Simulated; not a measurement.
# Bi3B: which structure is lowest

Which of 2 starting structures gives the lowest energy for Bi3B? Each is relaxed alike.

Method: DFT PBE, scalar-relativistic, plane waves, PAW.

1 further run of the same task is left out (it didn't finish).

## (1) The structure to begin with

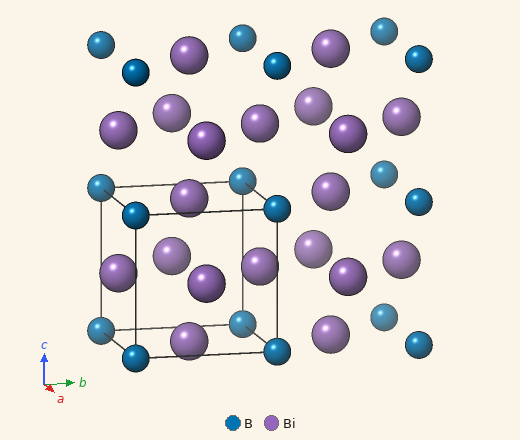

The starting structure, seen slightly off an axis (boron blue, bismuth purple). 1×2×2 cells are drawn. Atoms on the faces are drawn again on the opposite ones.

Structure file:

```
B Bi
1.0
     4.58718    0.00000    0.00000
     0.00000    4.58718    0.00000
     0.00000    0.00000    4.58718
B Bi
1 3
Direct
  0.00000 0.00000 0.00000
  0.00000 0.50000 0.50000
  0.50000 0.00000 0.50000
  0.50000 0.50000 0.00000
```

This is candidate A: Cu3Au (L1_2) type (Pm-3m, No. 221).

## (2) Quick check of gap, pressure and forces (candidate A)

Contents of input.yaml:

```yaml
crystal:
  lattice:
    - [4.5871815249, 0.0, 0.0]
    - [0.0, 4.5871815249, 0.0]
    - [0.0, 0.0, 4.5871815249]
  atoms:
    - { symbol: B, position: [0.0, 0.0, 0.0] }
    - { symbol: Bi, position: [0.0, 0.5, 0.5] }
    - { symbol: Bi, position: [0.5, 0.0, 0.5] }
    - { symbol: Bi, position: [0.5, 0.5, 0.0] }
basis:
  ecutwfc: 420
kpoints:
  mp_grid: { grid: [4, 4, 4] }
hamiltonian:
  xc: pbe
scf:
  occupations: { method: gaussian, width: 0.1 }
  lower_state_search: "off"
output:
  forces: true
  stress: true
  eigenvalues: true
```

Command:

```console
$ dft run input.yaml --threads 1 --pin off --max-ram 2560MiB --backend cpu --events-out ev --progress --plain --runs-dir out
```

The program printed, cut to the lines that bear on the results:

```text
[...]
SCF converged after 6 iterations
Free energy (F): -37340.748753 eV
[...]
E sigma→0 (E₀):  -37340.731840 eV
Entropy (-TS):   -0.033826 eV (-8.456 meV/atom)
Fermi energy:    12.451390 eV
[...]
--- Forces (eV/Å), atoms counted from 1 ---
  atom   1  B     -0.00000000     0.00000000    -0.00000000
  atom   2  Bi     0.00000000     0.00000000     0.00000000
  atom   3  Bi     0.00000000    -0.00000000     0.00000000
  atom   4  Bi     0.00000000     0.00000000    -0.00000000
[...]
--- Stress (GPa, compression-positive) ---
        8.580539      -0.000000       0.000000
        0.000000       8.580539       0.000000
        0.000000       0.000000       8.580539
  P = ⅓ Tr σ = 8.5805 GPa (85.805 kbar)
--- Band table (eV; the first three rows and the last of 10) ---
[...]
```

Run time: 1.3 s. Hardware: 1 thread of Arm Neoverse V2, shared host; peak memory 0.32 GiB.

The probe gives pressure 8.6 GPa, largest force 0.00 eV/Å, gap on this mesh none (metal). With stress or forces this large, a rough relaxation on a coarse mesh goes ahead of the careful one.

## (3) Rough relaxation on the coarse mesh (candidate A)

input.yaml, as its differences from that of step 2:

```diff
@@ -23 +23,6 @@
   eigenvalues: true
+relax:
+  adjacent_minimum: "off"
+  f_tol: 0.04
+  max_steps: 70
+  cell: { stress_tol: 0.4 }
```

Command:

```console
$ dft run input.yaml --threads 1 --pin off --max-ram 2560MiB --backend cpu --events-out ev --progress --plain --runs-dir out
```

The program printed:

```text
Warning: RAYON_NUM_THREADS=1 ignored (pool sized by the plan → 1); use --threads N
Engine: dft, aarch64-unknown-linux-gnu
Pseudopotentials: kind: paw
Pseudopotential: B, paw, valence charge 3, recommended cutoff 420 eV (normal), B.paw
Pseudopotential: Bi, paw, valence charge 15, recommended cutoff 420 eV (normal), Bi.paw
Functional definition: PBE
  parameter kappa = 0.804
  parameter beta = 0.06672455060314922
  exchange = pbe_x(kappa = kappa, mu = beta*pi^2/3)
  correlation = pbe_c(beta = beta)
Crystal: 4 atoms, lattice volume = 96.525 Å³
Basis set: ecut = 420 eV, 1863 PW (Γ), exchange–correlation on 64×64×64 points (8 copies of the dense FFT grid, shifted against one another)
Bands: 29, of which v1, the nominal top of the filled ones, is band 24 counted from 1 (23 counted from 0)
Symmetry: 48 space group operations
Space group: Pm-3m (ITA 221), of the structure as read, at distance tolerance 4.6e-5 Å
k-points: 10 of 64
Non-local potential: B, projectors of the file, l = 0: 2, l = 1: 2, l = 2: 1
Non-local potential: Bi, projectors of the file, l = 0: 2, l = 1: 2, l = 2: 2, l = 3: 2
PAW form: soft (Blöchl's): semilocal exchange-correlation on the pseudo side does not see the compensation charge
PAW one-centre angular grid: B, 110 points (default); XC on 64 Gauss nodes
PAW one-centre angular grid: Bi, 590 points (default); XC on 64 Gauss nodes
Initial density: superposition of atomic densities (neutral atoms: chi_scale 0, normalization atom), corrected by the library's trained network
Initial wavefunctions: pseudopotential atomic-orbital guess
Functional: x = pbe(κ = 0.804, μ = 0.2195149727645171), c = pbe(β = 0.06672455060314922)
SCF iter   1: F=—  HF=-37340.751472 eV  |F-HF|=—  |Δ(HF+E_count)|=         —  Δρ=2.69e-3  dr2=1.67e-2  ethr=1.77e-3  ⟨swp⟩=6.8  Hψ=1382  notcnv=0
preconditioner: auto → Kerker (q_TF=auto, 2.428 Å⁻¹)  [metal: Δε(μ)=0.018 eV  Ē_g=18.491 eV  σ=0.100 eV  W_gap=0.10  n_scr=26 (ndim 8)  ℏωp=26.2 eV  f_vac=0.000  D(μ)=7.02/eV (n_scr^D=80)]
SCF iter   2: F=—  HF=-37340.749423 eV  |F-HF|=—  |Δ(HF+E_count)|=   2.05e-3  Δρ=1.44e-3  dr2=4.62e-3  ethr=3.48e-5  ⟨swp⟩=1.0  Hψ=370  notcnv=0
SCF iter   3: F=—  HF=-37340.748818 eV  |F-HF|=—  |Δ(HF+E_count)|=   6.04e-4  Δρ=2.00e-4  dr2=5.24e-5  ethr=9.62e-6  ⟨swp⟩=1.9  Hψ=304  notcnv=0
SCF iter   4: F=—  HF=-37340.748752 eV  |F-HF|=—  |Δ(HF+E_count)|=   6.61e-5  Δρ=6.42e-5  dr2=5.30e-6  ethr=1.09e-7  ⟨swp⟩=2.6  Hψ=554  notcnv=0
SCF iter   5: F=—  HF=-37340.748753 eV  |F-HF|=—  |Δ(HF+E_count)|=   6.86e-7  Δρ=1.69e-5  dr2=3.95e-7  ethr=1.10e-8  ⟨swp⟩=2.2  Hψ=360  notcnv=0
SCF iter   6: F=-37340.748753 eV  HF=-37340.748753 eV  |F-HF|=2.09e-9  |Δ(HF+E_count)|=   3.06e-8  Δρ=3.75e-6  dr2=1.39e-8  ethr=2.08e-10  ⟨swp⟩=7.6  Hψ=1368  notcnv=0
SCF 1 converged in 6 iterations: F = -37340.748753 eV  dr2 = 1.39e-8
relax step   1: F+E_penalty+E_count = -37340.74875303 eV  Δ(F+E_penalty+E_count) = +0.000e0 eV  max|allowed force component| = 4.581e-28 eV/Å  Δτ_max = 0.0000 Å  P = +8.581 GPa  Ω = 96.525 Å³  (6 SCF iters, dr2 threshold 1.00e-7 eV, accepted)
Crystal: 4 atoms, lattice volume = 111.341 Å³
Basis set: ecut = 420 eV, 2109 PW (Γ), exchange–correlation on 64×64×64 points (8 copies of the dense FFT grid, shifted against one another)
Initial density: handed on by an earlier stage of this run
Initial wavefunctions: those handed on with the density
iter 1 solved again at ethr=3.28e-4 eV; its pass at ethr=3.10e-3 eV (dr2=1.58e-1 eV) is discarded
SCF iter   1: F=—  HF=-37341.128077 eV  |F-HF|=—  |Δ(HF+E_count)|=         —  Δρ=6.55e-3  dr2=1.61e-1  ethr=3.28e-4  ⟨swp⟩=1.0  Hψ=1845  notcnv=0
preconditioner: auto → Resta (q_TF=auto, 2.371 Å⁻¹)  ε∞=2.8  [insulator: Δε(μ)=0.242 eV  Ē_g=18.169 eV  σ=0.100 eV  W_gap=0.79  n_scr=26 (ndim 8)  ℏωp=24.4 eV  f_vac=0.000  D(μ)=2.97/eV (n_scr^D=18)  ε∞_Penn≈2.8]
SCF iter   2: F=—  HF=-37341.093387 eV  |F-HF|=—  |Δ(HF+E_count)|=   3.47e-2  Δρ=1.55e-3  dr2=4.47e-3  ethr=3.28e-4  ⟨swp⟩=2.0  Hψ=391  notcnv=0
SCF iter   3: F=—  HF=-37341.092673 eV  |F-HF|=—  |Δ(HF+E_count)|=   7.14e-4  Δρ=7.85e-4  dr2=7.64e-4  ethr=9.31e-6  ⟨swp⟩=1.0  Hψ=370  notcnv=0
SCF iter   4: F=—  HF=-37341.092784 eV  |F-HF|=—  |Δ(HF+E_count)|=   1.11e-4  Δρ=2.98e-4  dr2=2.21e-4  ethr=1.59e-6  ⟨swp⟩=2.0  Hψ=354  notcnv=0
SCF iter   5: F=—  HF=-37341.092835 eV  |F-HF|=—  |Δ(HF+E_count)|=   5.08e-5  Δρ=4.20e-5  dr2=1.88e-6  ethr=4.60e-7  ⟨swp⟩=1.9  Hψ=314  notcnv=0
SCF iter   6: F=-37341.092835 eV  HF=-37341.092835 eV  |F-HF|=1.23e-7  |Δ(HF+E_count)|=   7.86e-7  Δρ=7.99e-6  dr2=1.91e-7  ethr=8.33e-10  ⟨swp⟩=7.3  Hψ=1371  notcnv=0
SCF 2 converged in 6 iterations: F = -37341.092835 eV  dr2 = 1.91e-7
relax step   2: F+E_penalty+E_count = -37341.09283530 eV  Δ(F+E_penalty+E_count) = -3.441e-1 eV  max|allowed force component| = 8.513e-29 eV/Å  Δτ_max = 0.0000 Å  P = -0.350 GPa  Ω = 111.341 Å³  energy of the carried Pulay correction = -4.144e-3 eV  (6 SCF iters, dr2 threshold 4.00e-7 eV, accepted)
Basis set: ecut = 420 eV, 2109 PW (Γ), exchange–correlation on 72×72×72 points (8 copies of the dense FFT grid, shifted against one another)
Initial wavefunctions: pseudopotential atomic-orbital guess (no wavefunctions were taken with the density)
iter 1 solved again at ethr=7.82e-8 eV; its pass at ethr=3.10e-3 eV (dr2=3.76e-5 eV) is discarded
SCF iter   1: F=—  HF=-37341.091024 eV  |F-HF|=—  |Δ(HF+E_count)|=         —  Δρ=9.37e-4  dr2=2.59e-5  ethr=7.82e-8  ⟨swp⟩=3.5  Hψ=2215  notcnv=0
preconditioner: auto → Resta (q_TF=auto, 2.371 Å⁻¹)  ε∞=2.8  [insulator: Δε(μ)=0.248 eV  Ē_g=18.044 eV  σ=0.100 eV  W_gap=0.83  n_scr=26 (ndim 8)  ℏωp=24.4 eV  f_vac=0.000  D(μ)=3.19/eV (n_scr^D=26)  ε∞_Penn≈2.8]
SCF iter   2: F=—  HF=-37341.095519 eV  |F-HF|=—  |Δ(HF+E_count)|=   4.50e-3  Δρ=4.73e-4  dr2=6.41e-6  ethr=5.40e-8  ⟨swp⟩=2.0  Hψ=345  notcnv=0
SCF iter   3: F=—  HF=-37341.097139 eV  |F-HF|=—  |Δ(HF+E_count)|=   1.62e-3  Δρ=1.25e-5  dr2=3.34e-8  ethr=1.34e-8  ⟨swp⟩=2.0  Hψ=346  notcnv=0
SCF iter   4: F=—  HF=-37341.097076 eV  |F-HF|=—  |Δ(HF+E_count)|=   6.30e-5  Δρ=1.48e-6  dr2=1.85e-9  ethr=6.95e-11  ⟨swp⟩=2.1  Hψ=405  notcnv=0
iter 5 did not close the SCF: its close was put off for the readings that it lacked (scf_convergence_deferred on its scf_iter line)
SCF iter   5: F=-37341.097076 eV  HF=-37341.097076 eV  |F-HF|=1.38e-10  |Δ(HF+E_count)|=   1.05e-9  Δρ=3.69e-7  dr2=1.09e-10  ethr=3.86e-12  ⟨swp⟩=2.1  Hψ=529  notcnv=0
SCF iter   6: F=-37341.097076 eV  HF=-37341.097076 eV  |F-HF|=7.28e-12  |Δ(HF+E_count)|=  1.24e-10  Δρ=9.52e-8  dr2=2.09e-11  ethr=1.00e-12  ⟨swp⟩=2.6  Hψ=875  notcnv=0
SCF 3 converged in 6 iterations: F = -37341.097076 eV  dr2 = 2.09e-11
relax step   3: F+E_penalty+E_count = -37341.09707609 eV  Δ(F+E_penalty+E_count) = -4.241e-3 eV  max|allowed force component| = 1.750e-28 eV/Å  Δτ_max = 0.0000 Å  P = -0.341 GPa  Ω = 111.341 Å³  stress off target by 3.41e-1 GPa  SCF on the basis re-selected at this cell (its energy is not comparable with the rows above)  (6 SCF iters)
basis re-selected at this cell: Δ(F+E_penalty+E_count) = -4.241e-3 eV, ΔP = +0.009 GPa vs the last step (what re-selecting the basis moved, of the pressure what is left beyond the Pulay correction that the steps carried, after the strain that the cell walked since its last selection, with what the two solves' SCF thresholds leave and, on support functions, any second-order correction that the steps lacked; it is no measure of the basis error at this ecutwfc). The dense FFT grid was sized anew with the basis: this SCF ran on 36×36×36 points, the steps before it on 32×32×32, so part of this shift can come from that change (see relax.cell in the input reference). This SCF's stress stands 3.41e-1 GPa from its target on what of the cell is left free (relax.cell.stress_tol is 4.00e-1 GPa) and its largest allowed force component is 1.75e-28 eV/Å (relax.f_tol is 4.00e-2 eV/Å): within both
SCF converged after 6 iterations
Free energy (F): -37341.097076 eV
Harris-Foulkes:  -37341.097076 eV  (|F-HF|=7.28e-12)
Internal energy: -37341.081149 eV  (E = F + TS)
E sigma→0 (E₀):  -37341.089113 eV
Entropy (-TS):   -0.015927 eV (-3.982 meV/atom)
Fermi energy:    10.224942 eV
--- Per-component energies (eV) ---
  E_band       = -298.596646
  E_kinetic    = 937.867317
  E_local      = -4611.989580  (includes V_loc(G=0)·N_el)
  E_nonlocal   = 1696.399164
  E_hartree    = 1501.744801
  E_xc         = -481.719574
  E_vxc        = -465.039535  (∫ρ·V_xc dr)
  E_paw        = -32066.612615  (= ΣΔE_a)
  E_vpaw       = -859.322456  (= ΣTr[D̂ρ^β])
  E_aug_tail   = -0.001333  (compensation charges beyond the density's cutoff)
  E_ewald      = -4316.769328
  E_smearing   = -0.015927  (= −TS)
  E_closure    = 0.000000  (closes the sum)
  Σ components = -37341.097076   (vs F -37341.097076, Δ=0.00e0)
--- Forces (eV/Å), atoms counted from 1 ---
  atom   1  B     -0.00000000     0.00000000    -0.00000000
  atom   2  Bi     0.00000000     0.00000000    -0.00000000
  atom   3  Bi    -0.00000000     0.00000000     0.00000000
  atom   4  Bi    -0.00000000     0.00000000     0.00000000
  max |Σ_I F_I| component: 3.10e-28 eV/Å
--- Stress (GPa, compression-positive) ---
       -0.341068       0.000000      -0.000000
        0.000000      -0.341068      -0.000000
       -0.000000      -0.000000      -0.341068
  P = ⅓ Tr σ = -0.3411 GPa (-3.411 kbar)
--- Band table (eV; the first three rows and the last of 10) ---
  k-point 0: bands = ["-12.9413", "-12.9413", "-12.9413", "-12.9132", "-12.8247", "-12.8247", "-12.7465", "-12.7465", "-12.7465", "-12.7317", "-12.7317", "-12.6620", "-12.6452", "-12.6452", "-12.6452", "-3.1310", "0.9673", "0.9673", "5.2858", "6.1705", "6.1705", "6.1705", "11.1167", "11.1167", "11.1167", "11.3296", "11.3296", "11.3296", "14.6028"]
  k-point 1: bands = ["-12.9374", "-12.9006", "-12.9006", "-12.8892", "-12.8224", "-12.8034", "-12.7528", "-12.7504", "-12.7481", "-12.7481", "-12.7313", "-12.6888", "-12.6888", "-12.6816", "-12.6452", "-2.7852", "0.0457", "1.0186", "4.8531", "6.6127", "6.6127", "8.0803", "9.9666", "9.9666", "10.3301", "10.3414", "11.6192", "11.6192", "13.7032"]
  k-point 2: bands = ["-12.9333", "-12.8527", "-12.8192", "-12.8082", "-12.8082", "-12.7934", "-12.7934", "-12.7872", "-12.7698", "-12.7545", "-12.7407", "-12.7407", "-12.7312", "-12.7131", "-12.6452", "-2.1192", "-1.0792", "1.0720", "4.8141", "7.5249", "7.5249", "8.4829", "8.4829", "9.5260", "9.6711", "11.0913", "11.1541", "12.5723", "12.5723"]
  k-point 9: bands = ["-12.8741", "-12.8741", "-12.8741", "-12.8558", "-12.8558", "-12.8558", "-12.8243", "-12.7454", "-12.7454", "-12.7454", "-12.7232", "-12.7232", "-12.6628", "-12.6628", "-12.6628", "-0.4046", "-0.4046", "-0.4046", "4.4548", "4.7371", "5.6623", "5.6623", "5.6623", "13.1161", "13.1161", "13.1161", "14.2969", "14.2969", "14.8675"]
--- Relaxed structure (2 steps of the walk, 2 accepted, 1 SCFs on fresh bases) ---
  F+E_penalty+E_count = -37341.09707609 eV   max|allowed force component| = 1.750e-28 eV/Å   (the final SCF, on the basis selected at the relaxed cell)
  cell:  # Å, volume = 111.3406 Å³
    - [4.810806624238875, -6.419766481290787e-35, 1.0271626370065259e-33]
    - [4.044452883213195e-33, 4.810806624238875, 0.0]
    - [1.0271626370065259e-33, 0.0, 4.810806624238875]
  atoms:
    - { symbol: B, position: [2.3791522003115517e-34, -5.598005177203651e-35, 1.1196010354407303e-34] }
    - { symbol: Bi, position: [-4.898254530053195e-34, 0.49999999999999994, 0.49999999999999994] }
    - { symbol: Bi, position: [0.49999999999999994, 2.239202070881461e-34, 0.49999999999999994] }
    - { symbol: Bi, position: [0.49999999999999994, 0.49999999999999994, 1.1196010354407303e-34] }
```

It took 4.8 s on 1 thread of Arm Neoverse V2, shared host; peak memory 0.35 GiB.

Step by step:

```
step  energy from step 1 (eV/cell)  largest force component (eV/Å)  pressure (GPa)  volume (Å³)
   1                        0.0000                          0.0000            8.58        96.52
   2                       -0.3441                          0.0000           -0.35       111.34
   3                       -0.3483                          0.0000           -0.34       111.34
```

Step 1 is the start. Step 3 repeats the geometry before it on a plane-wave basis chosen anew for that cell, so its energy need not be comparable with the rows above.

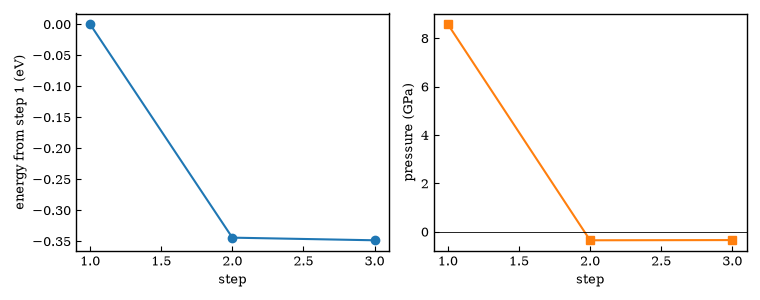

Energy and pressure along the relaxation.

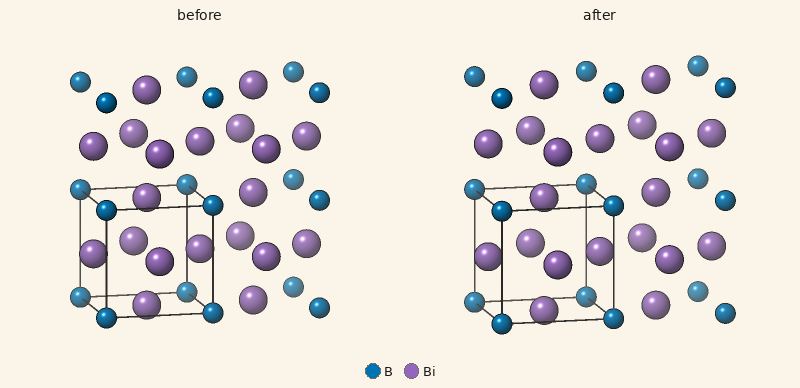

Before and after, at one scale.

|  | before | after | change |
| --- | --- | --- | --- |
| a (Å) | 4.587 | 4.811 | +4.9 % |
| b (Å) | 4.587 | 4.811 | +4.9 % |
| c (Å) | 4.587 | 4.811 | +4.9 % |
| volume (Å³/atom) | 24.13 | 27.84 | +15.3 % |
| shortest distance (Å) | 3.244 | 3.402 | +4.9 % |
| space group (0.01 Å) | Pm-3m | Pm-3m | same |

The run keeps the 48 symmetry operations of the start, so it could not have lowered the symmetry.

(Continued in part 2 of 3.)
